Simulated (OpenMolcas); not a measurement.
**SiN2H5 (SMILES N[SiH]N): methods side by side**

SiN2H5: 8 atoms, total charge 0, spin state doublet. SMILES: `N[SiH]N`. The shape is that of a PBE0-D4/def2-TZVP optimisation. This is one conformer, not always the lowest.

```jsonl
{"atom": "N", "x (Å)": "-1.0270", "y (Å)": "0.6221", "z (Å)": "-0.7683"}
{"atom": "Si", "x (Å)": "0.5277", "y (Å)": "0.5799", "z (Å)": "-0.0507"}
{"atom": "N", "x (Å)": "0.7895", "y (Å)": "-1.0526", "z (Å)": "0.4251"}
{"atom": "H", "x (Å)": "-1.8179", "y (Å)": "0.1445", "z (Å)": "-0.3646"}
{"atom": "H", "x (Å)": "-1.2966", "y (Å)": "1.3494", "z (Å)": "-1.4068"}
{"atom": "H", "x (Å)": "0.7164", "y (Å)": "1.3541", "z (Å)": "1.2251"}
{"atom": "H", "x (Å)": "0.7308", "y (Å)": "-1.7940", "z (Å)": "-0.2552"}
{"atom": "H", "x (Å)": "1.4689", "y (Å)": "-1.2605", "z (Å)": "1.1395"}
```

Quantity: the dipole moment, in D. The values are calculated.

| level | kind | program | value (D) | CPU time |
| --- | --- | --- | --- | --- |
| UHF/def2-SVPD | Hartree–Fock | OpenMolcas | 0.82 | 15 s |
| USVWN5/def2-SVPD | LDA | OpenMolcas | 1.15 | 46 s |
| UBLYP/def2-SVPD | GGA | OpenMolcas | 1.08 | 69 s |
| U-r2SCAN/def2-SVPD | meta-GGA | OpenMolcas | 1.11 | 94 s |
| UTPSS/def2-SVPD | meta-GGA | OpenMolcas | 1.13 | 100 s |
| UB3LYP/def2-SVPD | global hybrid | OpenMolcas | 1.00 | 71 s |
| UBHLYP/def2-SVPD | global hybrid | OpenMolcas | 0.89 | 69 s |
| UPBE0/def2-SVPD | global hybrid | OpenMolcas | 1.03 | 69 s |

The values span 0.82 to 1.15 D. Magnitudes only. Times are those of the runs behind each value, whatever else they computed, on shared processors: orders of magnitude only.

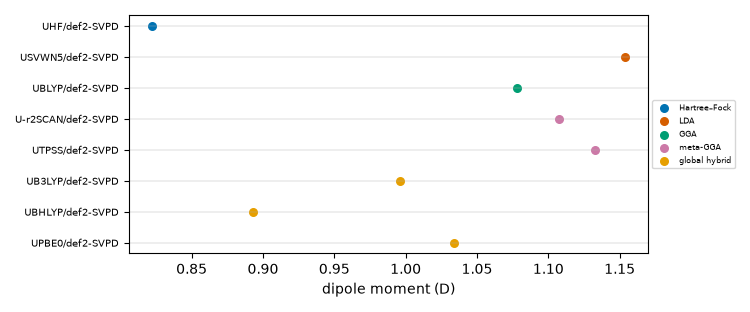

The values of the table, level by level.

Hardware used for the timed runs behind this: one thread of Arm Neoverse V1. The hosts were shared with other jobs.
